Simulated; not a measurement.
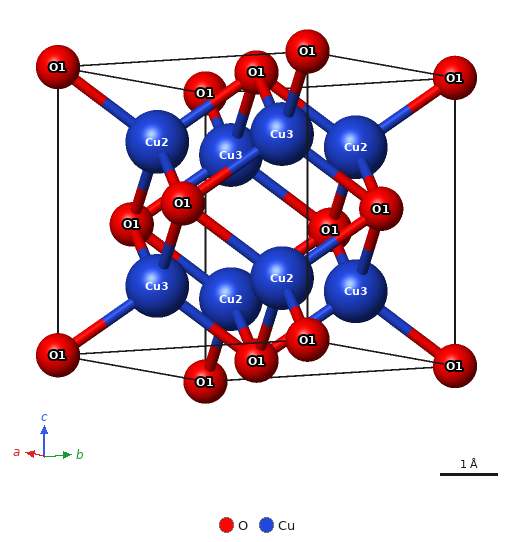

The structure (ball-and-stick view of the cell 4 times as large as that of the calculation, set on its symmetry axes, seen at an oblique angle; atoms are numbered from 1 in the order of the input). An atom can appear more than once, as a periodic image.

Run report: Cu2O, single-point calculation

- system: Cu2O (Fm-3m, 3 atoms in the cell)
- method: DFT PBE0, scalar-relativistic, plane waves, PAW, no spin polarisation

Figures and captions count atoms from 1; the log counts them from 0 in places.

### Input file
```yaml
crystal:
  lattice:
    - [0.0, 2.5642244985, 2.5642244985]
    - [2.5642244985, 0.0, 2.5642244985]
    - [2.5642244985, 2.5642244985, 0.0]
  atoms:
    - { symbol: O, position: [0.0, 0.0, 0.0] }
    - { symbol: Cu, position: [0.25, 0.25, 0.25] }
    - { symbol: Cu, position: [0.75, 0.75, 0.75] }
basis:
  ecutwfc: 420
kpoints:
  mp_grid: { grid: [6, 6, 6] }
hamiltonian:
  xc: pbe0
scf:
  occupations: { method: gaussian, width: 0.05 }
output:
  forces: true
  stress: true
  eigenvalues: true
```

Run as:
```bash
dft run input.yaml --threads 4 --pin off --max-ram 12288MiB --backend cpu --events-out ev --progress --plain --runs-dir out
```

### Log
```
Warning: output.stress: scf.convergence.dr2_threshold = 1e-7 eV (the SCF's general default) is looser than the 3e-10 eV advised for a printed stress (1e-10 eV for each atom of the cell: 3). What an SCF threshold leaves in a stress goes as its square root, and in the free energy as the threshold itself, and one threshold admits the most on a small cell: of the crystals measured, under no hybrid functional and no lock of the moments, on runs that ended without the residual-converged pass, on stresses that held no estimate of that error, the worst erred by over 100 MPa in a component at 1e-7 eV an atom and by under 5 at 1e-10. Set scf.convergence.dr2_threshold to 3e-10 eV or tighter. The threshold is an SCF's pass mark: one that does not reach it within its budget of iterations ends unconverged, or closes short of it on a stop that the run arms, and scf.convergence.dr2_threshold's page says what that costs each kind of run
Warning: output.stress: scf.exx.energy_threshold = 1e-6 eV is looser than the 3e-8 eV advised for a stress under a hybrid functional (1e-8 eV for each atom of the cell: 3). Every SCF of the exchange loop can meet its threshold on dr2 while the loop round them stops early: no threshold on dr2 bounds what that leaves in the stress. Set scf.exx.energy_threshold to 3e-8 eV or tighter. The threshold is the loop's pass mark: a loop that does not reach it within its budget of cycles ends unconverged, and scf.exx.energy_threshold's page has the law
Engine: dft, x86_64-unknown-linux-gnu
Pseudopotentials: kind: paw
Pseudopotential: O, paw, valence charge 6, recommended cutoff 420 eV (normal), O.paw
Pseudopotential: Cu, paw, valence charge 19, recommended cutoff 420 eV (normal), Cu.paw
Functional definition: PBE0
  parameter a = 0.25
  parameter kappa = 0.804
  parameter beta = 0.06672455060314922
  exchange = (1 - a)*pbe_x(kappa = kappa, mu = beta*pi^2/3) + a*exact_x
  correlation = pbe_c(beta = beta)
Crystal: 3 atoms, lattice volume = 33.721 Å³
Basis set: ecut = 420 eV, 645 PW (Γ), exchange–correlation on 50×50×50 points (8 copies of the dense FFT grid, shifted against one another)
Bands: 27, of which v1, the nominal top of the filled ones, is band 22 counted from 1 (21 counted from 0)
Symmetry: 48 space group operations
Space group: Fm-3m (ITA 225), of the structure as read, at distance tolerance 3.2e-5 Å
k-points: 16 of 216
Non-local potential: O, projectors of the file, l = 0: 2, l = 1: 2, l = 2: 1
Non-local potential: Cu, projectors of the file, l = 0: 3, l = 1: 2, l = 2: 3, l = 3: 1
PAW form: soft (Blöchl's): semilocal exchange-correlation on the pseudo side does not see the compensation charge
PAW frozen core: O, regenerated for the run's functional, and the local potential with it (the file was generated under x = pbe(κ = 0.804, μ = 0.2195149727645171), c = pbe(β = 0.06672455060314922))
PAW frozen core: Cu, regenerated for the run's functional, and the local potential with it (the file was generated under x = pbe(κ = 0.804, μ = 0.2195149727645171), c = pbe(β = 0.06672455060314922))
PAW one-centre angular grid: O, 110 points (default); XC on 64 Gauss nodes
PAW one-centre angular grid: Cu, 590 points (default); XC on 64 Gauss nodes
Initial density: superposition of atomic densities (neutral atoms: chi_scale 0, normalization atom), corrected by the library's trained network
Initial wavefunctions: pseudopotential atomic-orbital guess
Functional: x = pbe(κ = 0.804, μ = 0.2195149727645171), c = pbe(β = 0.06672455060314922), warm-up for x = 0.75 pbe(κ = 0.804, μ = 0.2195149727645171) + 0.25 exact, c = pbe(β = 0.06672455060314922)
SCF iter   1: F=—  HF=-13814.878665 eV  |F-HF|=—  |Δ(HF+E_count)|=         —  Δρ=1.02e-2  dr2=2.32e-2  ethr=1.77e-3  ⟨swp⟩=6.2  Hψ=1771  notcnv=0
preconditioner: auto → Kerker (q_TF=auto, 2.852 Å⁻¹)  [metal: Δε(μ)=0.017 eV  Ē_g=10.143 eV  σ=0.050 eV  W_gap=0.19  n_scr=14 (ndim 8)  ℏωp=33.8 eV  f_vac=0.030  D(μ)=3.78/eV (n_scr^D=58)]
SCF iter   2: F=—  HF=-13814.877850 eV  |F-HF|=—  |Δ(HF+E_count)|=   8.16e-4  Δρ=4.50e-3  dr2=3.27e-3  ethr=5.28e-5  ⟨swp⟩=3.2  Hψ=1042  notcnv=0  defer=2
SCF iter   3: F=—  HF=-13814.876116 eV  |F-HF|=—  |Δ(HF+E_count)|=   1.73e-3  Δρ=2.70e-3  dr2=1.85e-3  ethr=7.42e-6  ⟨swp⟩=4.0  Hψ=1205  notcnv=0
iter 4 solved again at ethr=2.52e-7 eV; its pass at ethr=4.20e-6 eV (dr2=1.11e-4 eV) is discarded
SCF iter   4: F=—  HF=-13814.875813 eV  |F-HF|=—  |Δ(HF+E_count)|=   3.03e-4  Δρ=5.74e-4  dr2=1.06e-4  ethr=2.52e-7  ⟨swp⟩=2.9  Hψ=1603  notcnv=0
SCF iter   5: F=—  HF=-13814.875812 eV  |F-HF|=—  |Δ(HF+E_count)|=   2.31e-7  Δρ=3.42e-4  dr2=2.04e-5  ethr=2.40e-7  ⟨swp⟩=3.0  Hψ=917  notcnv=0
SCF iter   6: F=—  HF=-13814.875829 eV  |F-HF|=—  |Δ(HF+E_count)|=   1.72e-5  Δρ=1.09e-4  dr2=4.71e-6  ethr=4.63e-8  ⟨swp⟩=3.0  Hψ=957  notcnv=0
SCF iter   7: F=—  HF=-13814.875830 eV  |F-HF|=—  |Δ(HF+E_count)|=   5.99e-7  Δρ=4.48e-5  dr2=8.72e-7  ethr=1.07e-8  ⟨swp⟩=3.0  Hψ=936  notcnv=0
SCF iter   8: F=—  HF=-13814.875830 eV  |F-HF|=—  |Δ(HF+E_count)|=   1.21e-7  Δρ=7.70e-6  dr2=2.62e-8  ethr=1.98e-9  ⟨swp⟩=3.0  Hψ=844  notcnv=0
SCF iter   9: F=—  HF=-13814.875830 eV  |F-HF|=—  |Δ(HF+E_count)|=   1.67e-8  Δρ=2.49e-6  dr2=1.37e-9  ethr=5.95e-11  ⟨swp⟩=3.3  Hψ=1001  notcnv=0
SCF iter  10: F=-13814.875830 eV  HF=-13814.875830 eV  |F-HF|=2.18e-11  |Δ(HF+E_count)|=  2.95e-10  Δρ=4.15e-7  dr2=5.37e-11  ethr=3.11e-12  ⟨swp⟩=3.4  Hψ=1090  notcnv=0
SCF 1 converged in 10 iterations: F = -13814.875830 eV  dr2 = 5.37e-11
  greatest PAW one-centre occupation: 1.000 electrons in one spin orbital (limit 2), on the Cu atom at site 2 (counted from 0), in its partial waves of l = 0
Initial density: handed on by an earlier stage of this run
Initial wavefunctions: those handed on with the density
Functional: x = 0.75 pbe(κ = 0.804, μ = 0.2195149727645171) + 0.25 exact, c = pbe(β = 0.06672455060314922)
Frozen-core exchange: fock
iter 1 solved again at ethr=1.87e-3 eV; its pass at ethr=1.00e-1 eV (dr2=8.22e-1 eV) is discarded
SCF iter   1: F=—  HF=-13813.210955 eV  |F-HF|=—  |Δ(HF+E_count)|=         —  Δρ=6.52e-2  dr2=8.91e-1  ethr=1.87e-3  ⟨swp⟩=2.1  Hψ=1729  notcnv=0
preconditioner: auto → none  [insulator: Δε(μ)=0.293 eV  Ē_g=13.544 eV  σ=0.050 eV  W_gap=0.88  n_scr=14 (ndim 8)  ℏωp=33.8 eV  f_vac=0.028  D(μ)=0.44/eV (n_scr^D=0)]
SCF iter   2: F=—  HF=-13813.211350 eV  |F-HF|=—  |Δ(HF+E_count)|=   3.95e-4  Δρ=5.26e-2  dr2=5.84e-1  ethr=1.87e-3  ⟨swp⟩=4.0  Hψ=1238  notcnv=0
SCF iter   3: F=—  HF=-13813.014360 eV  |F-HF|=—  |Δ(HF+E_count)|=   1.97e-1  Δρ=1.53e-2  dr2=1.59e-1  ethr=1.32e-3  ⟨swp⟩=3.3  Hψ=1067  notcnv=0
SCF iter   4: F=—  HF=-13813.007737 eV  |F-HF|=—  |Δ(HF+E_count)|=   6.62e-3  Δρ=5.52e-3  dr2=8.77e-2  ethr=1.15e-4  ⟨swp⟩=3.0  Hψ=947  notcnv=0
SCF iter   5: F=—  HF=-13813.005455 eV  |F-HF|=—  |Δ(HF+E_count)|=   2.28e-3  Δρ=1.50e-3  dr2=7.45e-2  ethr=2.09e-5  ⟨swp⟩=3.0  Hψ=895  notcnv=0
SCF iter   6: F=—  HF=-13813.005344 eV  |F-HF|=—  |Δ(HF+E_count)|=   1.11e-4  Δρ=1.12e-4  dr2=2.21e-6  ethr=1.41e-6  ⟨swp⟩=3.0  Hψ=880  notcnv=0
SCF iter   7: F=—  HF=-13813.005345 eV  |F-HF|=—  |Δ(HF+E_count)|=   1.50e-6  Δρ=3.54e-5  dr2=2.52e-7  ethr=5.03e-9  ⟨swp⟩=4.1  Hψ=1346  notcnv=0
SCF iter   8: F=-13813.005341 eV  HF=-13813.005345 eV  |F-HF|=4.37e-6  |Δ(HF+E_count)|=   5.50e-8  Δρ=1.23e-5  dr2=2.93e-8  ethr=5.73e-10  ⟨swp⟩=2.2  Hψ=818  notcnv=0
SCF 2 converged in 8 iterations: F = -13813.005341 eV  dr2 = 2.93e-8
  greatest PAW one-centre occupation: 1.000 electrons in one spin orbital (limit 2), on the Cu atom at site 2 (counted from 0), in its partial waves of l = 1
hybrid outer 1: dexx = +8.172e-2 eV, tail = 1.31e-1 eV
Frozen-core exchange: fock
SCF iter   1: F=—  HF=-13813.115148 eV  |F-HF|=—  |Δ(HF+E_count)|=         —  Δρ=9.38e-3  dr2=2.08e-2  ethr=1.48e-3  ⟨swp⟩=2.0  Hψ=864  notcnv=0
preconditioner: auto → none  [insulator: Δε(μ)=0.361 eV  Ē_g=13.211 eV  σ=0.050 eV  W_gap=0.88  n_scr=14 (ndim 8)  ℏωp=33.8 eV  f_vac=0.041  D(μ)=0.43/eV (n_scr^D=0)]
SCF iter   2: F=—  HF=-13813.110596 eV  |F-HF|=—  |Δ(HF+E_count)|=   4.55e-3  Δρ=6.11e-4  dr2=1.21e-3  ethr=4.26e-5  ⟨swp⟩=3.0  Hψ=999  notcnv=0
SCF iter   3: F=—  HF=-13813.110636 eV  |F-HF|=—  |Δ(HF+E_count)|=   3.97e-5  Δρ=2.10e-4  dr2=1.16e-3  ethr=1.63e-7  ⟨swp⟩=4.0  Hψ=1090  notcnv=0
SCF iter   4: F=—  HF=-13813.110636 eV  |F-HF|=—  |Δ(HF+E_count)|=   9.82e-8  Δρ=1.19e-4  dr2=2.78e-6  ethr=1.65e-8  ⟨swp⟩=3.0  Hψ=912  notcnv=0
SCF iter   5: F=—  HF=-13813.110636 eV  |F-HF|=—  |Δ(HF+E_count)|=   4.05e-7  Δρ=4.48e-5  dr2=3.95e-7  ethr=6.31e-9  ⟨swp⟩=2.0  Hψ=807  notcnv=0
SCF iter   6: F=—  HF=-13813.110636 eV  |F-HF|=—  |Δ(HF+E_count)|=   6.57e-8  Δρ=9.01e-6  dr2=1.48e-8  ethr=8.98e-10  ⟨swp⟩=2.3  Hψ=852  notcnv=0
SCF iter   7: F=-13813.110636 eV  HF=-13813.110636 eV  |F-HF|=3.00e-10  |Δ(HF+E_count)|=  9.64e-11  Δρ=5.64e-7  dr2=5.57e-11  ethr=3.36e-11  ⟨swp⟩=4.0  Hψ=1144  notcnv=0
SCF 3 converged in 7 iterations: F = -13813.110636 eV  dr2 = 5.57e-11
  Residual-converged pass: ⟨swp⟩=3.0  Hψ=892  notcnv=0  max |occ|·‖R‖ = 2.4e-6 eV (tolerance 2.4e-6 eV)  dr2=6.09e-11  dr2_onsite=1.03e-9  max |Δocc| = 1.9e-13
  greatest PAW one-centre occupation: 1.001 electrons in one spin orbital (limit 2), on the Cu atom at site 2 (counted from 0), in its partial waves of l = 1
hybrid outer 2: dexx = +1.243e-2 eV, tail = 5.88e-3 eV, Δε = 5.38e-1 eV (about 1.76e-1 eV left of the loop's levels)
Frozen-core exchange: fock
SCF iter   1: F=—  HF=-13813.124311 eV  |F-HF|=—  |Δ(HF+E_count)|=         —  Δρ=1.56e-3  dr2=1.48e-3  ethr=3.76e-5  ⟨swp⟩=2.1  Hψ=865  notcnv=0
preconditioner: auto → none  [insulator: Δε(μ)=0.765 eV  Ē_g=13.169 eV  σ=0.050 eV  W_gap=0.77  n_scr=14 (ndim 8)  ℏωp=33.8 eV  f_vac=0.049  D(μ)=0.45/eV (n_scr^D=0)]
SCF iter   2: F=—  HF=-13813.124173 eV  |F-HF|=—  |Δ(HF+E_count)|=   1.38e-4  Δρ=5.48e-5  dr2=8.61e-4  ethr=1.28e-6  ⟨swp⟩=3.0  Hψ=894  notcnv=0
SCF iter   3: F=—  HF=-13813.124175 eV  |F-HF|=—  |Δ(HF+E_count)|=   2.07e-6  Δρ=3.69e-5  dr2=2.88e-7  ethr=1.96e-9  ⟨swp⟩=4.0  Hψ=1431  notcnv=0
SCF iter   4: F=—  HF=-13813.124175 eV  |F-HF|=—  |Δ(HF+E_count)|=   3.06e-8  Δρ=2.75e-5  dr2=1.61e-7  ethr=6.56e-10  ⟨swp⟩=3.0  Hψ=922  notcnv=0
SCF iter   5: F=—  HF=-13813.124175 eV  |F-HF|=—  |Δ(HF+E_count)|=   2.79e-8  Δρ=1.08e-5  dr2=2.47e-8  ethr=3.65e-10  ⟨swp⟩=2.0  Hψ=787  notcnv=0
SCF iter   6: F=-13813.124175 eV  HF=-13813.124175 eV  |F-HF|=5.62e-10  |Δ(HF+E_count)|=   4.68e-9  Δρ=2.46e-6  dr2=1.23e-9  ethr=5.61e-11  ⟨swp⟩=2.2  Hψ=856  notcnv=0  defer=1
SCF 4 converged in 6 iterations: F = -13813.124175 eV  dr2 = 1.23e-9
  Residual-converged pass: ⟨swp⟩=2.9  Hψ=1038  notcnv=0  max |occ|·‖R‖ = 2.4e-6 eV (tolerance 2.4e-6 eV)  dr2=1.11e-9  dr2_onsite=7.00e-10  max |Δocc| = 1.5e-11
hybrid outer 3: dexx = +7.182e-4 eV, tail = 1.89e-3 eV, Δε = 2.28e-1 eV (about 2.71e-1 eV left of the loop's levels), ΔF = 4.63e-18 eV/Å (tail 4.99e-17)
Frozen-core exchange: fock
SCF iter   1: F=—  HF=-13813.125250 eV  |F-HF|=—  |Δ(HF+E_count)|=         —  Δρ=3.53e-4  dr2=3.84e-5  ethr=2.14e-5  ⟨swp⟩=2.0  Hψ=864  notcnv=0
preconditioner: auto → none  [insulator: Δε(μ)=0.673 eV  Ē_g=13.163 eV  σ=0.050 eV  W_gap=0.67  n_scr=14 (ndim 8)  ℏωp=33.8 eV  f_vac=0.050  D(μ)=0.29/eV (n_scr^D=0)]
SCF iter   2: F=-13813.125243 eV  HF=-13813.125243 eV  |F-HF|=8.50e-9  |Δ(HF+E_count)|=   6.94e-6  Δρ=9.04e-6  dr2=7.36e-6  ethr=6.56e-8  ⟨swp⟩=3.0  Hψ=902  notcnv=0
SCF 5 stopped early in 2 iterations: F = -13813.125243 eV  dr2 = 7.36e-6
hybrid outer 4: dexx = +8.775e-5 eV, tail = 6.57e-5 eV, Δε = 9.92e-2 eV (about 2.76e-2 eV left of the loop's levels)
Frozen-core exchange: fock
SCF iter   1: F=—  HF=-13813.125158 eV  |F-HF|=—  |Δ(HF+E_count)|=         —  Δρ=1.10e-4  dr2=1.18e-5  ethr=1.69e-7  ⟨swp⟩=2.2  Hψ=868  notcnv=0
preconditioner: auto → none  [insulator: Δε(μ)=0.632 eV  Ē_g=13.161 eV  σ=0.050 eV  W_gap=0.67  n_scr=14 (ndim 8)  ℏωp=33.8 eV  f_vac=0.050  D(μ)=0.29/eV (n_scr^D=0)]
SCF iter   2: F=—  HF=-13813.125157 eV  |F-HF|=—  |Δ(HF+E_count)|=   1.03e-6  Δρ=1.40e-5  dr2=8.09e-6  ethr=8.63e-9  ⟨swp⟩=3.0  Hψ=884  notcnv=0
SCF iter   3: F=—  HF=-13813.125338 eV  |F-HF|=—  |Δ(HF+E_count)|=   1.81e-4  Δρ=4.19e-5  dr2=6.56e-7  ethr=1.06e-10  ⟨swp⟩=4.4  Hψ=1527  notcnv=0
SCF iter   4: F=—  HF=-13813.125338 eV  |F-HF|=—  |Δ(HF+E_count)|=   1.04e-7  Δρ=1.77e-6  dr2=2.27e-7  ethr=1.06e-10  ⟨swp⟩=3.8  Hψ=1053  notcnv=0
SCF iter   5: F=—  HF=-13813.125339 eV  |F-HF|=—  |Δ(HF+E_count)|=   1.06e-6  Δρ=8.44e-6  dr2=3.22e-8  ethr=2.33e-12 (applied; sched 1.99e-12)  ⟨swp⟩=4.8  Hψ=1516  notcnv=0
SCF iter   6: F=—  HF=-13813.125339 eV  |F-HF|=—  |Δ(HF+E_count)|=   2.16e-9  Δρ=7.48e-7  dr2=2.16e-8  ethr=2.00e-12 (applied; sched 1.99e-12)  ⟨swp⟩=4.0  Hψ=1290  notcnv=0
Mixer restart at iter 6: flushing history
SCF iter   7: F=-13813.125339 eV  HF=-13813.125339 eV  |F-HF|=4.33e-10  |Δ(HF+E_count)|=   8.40e-8  Δρ=2.44e-6  dr2=3.34e-9  ethr=1.91e-12 (applied; sched 1.00e-12)  ⟨swp⟩=4.0  Hψ=1266  notcnv=0
SCF 6 converged in 7 iterations: F = -13813.125339 eV  dr2 = 3.34e-9
  Residual-converged pass: ⟨swp⟩=2.0  Hψ=591  notcnv=0  max |occ|·‖R‖ = 2.2e-6 eV (tolerance 2.4e-6 eV)  dr2=3.34e-9  dr2_onsite=4.95e-10  max |Δocc| = 5.1e-13
hybrid outer 5: dexx = +3.585e-6 eV, tail = 1.85e-7 eV, Δε = 4.24e-2 eV (about 7.53e-3 eV left of the loop's levels)
Frozen-core exchange: fock
SCF iter   1: F=—  HF=-13813.125339 eV  |F-HF|=—  |Δ(HF+E_count)|=         —  Δρ=3.01e-6  dr2=1.64e-9  ethr=3.03e-10  ⟨swp⟩=3.5  Hψ=910  notcnv=0
preconditioner: auto → none  [insulator: Δε(μ)=0.633 eV  Ē_g=13.161 eV  σ=0.050 eV  W_gap=0.67  n_scr=14 (ndim 8)  ℏωp=33.8 eV  f_vac=0.050  D(μ)=0.29/eV (n_scr^D=0)]
SCF iter   2: F=-13813.125339 eV  HF=-13813.125339 eV  |F-HF|=4.86e-10  |Δ(HF+E_count)|=  3.22e-10  Δρ=1.33e-6  dr2=2.73e-10  ethr=3.38e-12  ⟨swp⟩=4.0  Hψ=1098  notcnv=0
SCF 7 converged in 2 iterations: F = -13813.125339 eV  dr2 = 2.73e-10
  Residual-converged pass: ⟨swp⟩=2.0  Hψ=676  notcnv=0  max |occ|·‖R‖ = 2.3e-6 eV (tolerance 2.4e-6 eV)  dr2=2.70e-10  dr2_onsite=4.54e-10  max |Δocc| = 1.0e-12
```

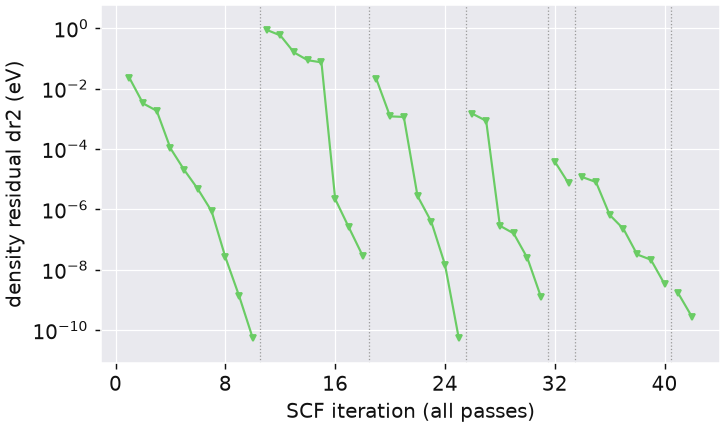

Convergence of the self-consistent field: density residual dr2 against the SCF iteration. The run starts with a semilocal functional; after that each stretch between dotted lines is one SCF of the hybrid functional between two exact rebuilds of the exchange operator by the outer loop. Early passes are stopped at a loose threshold. The 7 passes take 2 to 10 iterations each, 42 in all.

```
hybrid outer 6: dexx = +7.224e-10 eV, tail = 1.46e-9 eV, Δε = 1.15e-4 eV (about 9.18e-5 eV left of the loop's levels), ΔF = 4.63e-18 eV/Å (tail 1.49e-18)
hybrid SCF converged: 6 outer / 32 inner (+10 warm-up), last move |dexx| = 7.22e-10 eV, tail = 1.46e-9 eV
Stability not checked: this state was not tested for a lower state beside it, because the functional holds exact exchange (a hybrid, or Hartree-Fock), whose exchange loop this test does not read (fock_operator; see scf.lower_state_search)
Free energy (F): -13813.125339 eV
Frozen-core exchange: fock
Harris-Foulkes:  -13813.125339 eV  (|F-HF|=4.86e-10)
Internal energy: -13813.124982 eV  (E = F + TS)
E sigma→0 (E₀):  -13813.125160 eV
Entropy (-TS):   -0.000357 eV (-0.119 meV/atom)
Fermi energy:    11.558494 eV
--- Per-component energies (eV) ---
  E_band       = -937.612319
  E_kinetic    = 776.448876
  E_local      = -9320.483776  (includes V_loc(G=0)·N_el)
  E_nonlocal   = 883.192633
  E_hartree    = 4120.506273
  E_xc         = -190.297057
  E_vxc        = -244.479453  (∫ρ·V_xc dr)
  E_exx        = -256.385872  (= α·E_x^exact, valence–valence)
  E_paw        = -3328.657889  (= ΣΔE_a)
  E_vpaw       = -760.535888  (= ΣTr[D̂ρ^β])
  E_aug_tail   = 0.003021  (compensation charges beyond the density's cutoff)
  E_ewald      = -6496.955815
  E_core_change = -0.495377  (= ΣΔE_core)
  E_smearing   = -0.000357  (= −TS)
  E_closure    = 0.000000  (closes the sum)
  Σ components = -13813.125339   (vs F -13813.125339, Δ=0.00e0)
--- Forces (eV/Å), atoms counted from 1 ---
  atom   1  O     -0.00000000     0.00000000     0.00000000
  atom   2  Cu     0.00000000    -0.00000000    -0.00000000
  atom   3  Cu    -0.00000000     0.00000000    -0.00000000
  max |Σ_I F_I| component: 8.10e-18 eV/Å
--- Stress (GPa, compression-positive) ---
       -0.568451       0.000000      -0.000000
       -0.000000      -0.568451      -0.000000
       -0.000000       0.000000      -0.568451
  P = ⅓ Tr σ = -0.5685 GPa (-5.685 kbar)
--- Band table (eV; the first three rows and the last of 16) ---
  k-point 0: bands = ["-104.7810", "-104.7649", "-60.6575", "-60.6575", "-60.6575", "-60.6010", "-60.6010", "-60.6010", "-9.1923", "5.6663", "5.6663", "5.6663", "8.0084", "8.0084", "9.4148", "10.1379", "10.1379", "10.1379", "10.7547", "10.7547", "11.5433", "11.5433", "11.5433", "21.9797", "21.9797", "21.9797", "28.4944"]
  k-point 1: bands = ["-104.7799", "-104.7661", "-60.6541", "-60.6540", "-60.6540", "-60.6052", "-60.6050", "-60.6050", "-9.1041", "5.1953", "5.7562", "5.7562", "8.1406", "8.1406", "9.8073", "9.9815", "9.9815", "10.0437", "10.4920", "10.4920", "11.3566", "11.3566", "12.1763", "20.4755", "22.4409", "22.4409", "27.3557"]
  k-point 2: bands = ["-104.7769", "-104.7691", "-60.6442", "-60.6438", "-60.6438", "-60.6161", "-60.6156", "-60.6156", "-8.9230", "4.6566", "5.9468", "5.9468", "8.5294", "8.5294", "9.2890", "9.6266", "9.6266", "9.8864", "9.8864", "10.0553", "11.3021", "11.3021", "13.6909", "18.5130", "23.0002", "23.0002", "26.4794"]
  k-point 15: bands = ["-104.7744", "-104.7717", "-60.6664", "-60.6636", "-60.6462", "-60.6138", "-60.5967", "-60.5947", "-8.7221", "4.7634", "5.7514", "6.3047", "8.2203", "8.5040", "8.6148", "9.4561", "9.5548", "9.6279", "9.7034", "10.0136", "10.6638", "10.7319", "17.1965", "19.5497", "19.8312", "20.5361", "25.0919"]
```

### Summary

- outcome: converged
- space group (tolerance 0.01 Å): Fm-3m (225)
- electrons treated: 44
- free energy: −13813.1253 eV
- Fermi energy: 11.558 eV
- gap on the k-point mesh: none (metallic)
- pressure: −0.57 GPa
- largest force (length of the vector): under 0.001 eV/Å
- hardware: 4 threads of Intel Xeon @ 2.50GHz (Skylake/Cascade Lake), 32 GiB of memory available, shared host
- wall time: 21 s (CPU time 72 s)
- peak memory: 1.2 GiB

### Remarks

Warnings of the run: the exchange loop's threshold is looser than advised for the stress; the SCF threshold is looser than advised for the printed stress. The run has no spin polarisation, so a magnetic state may lie lower.
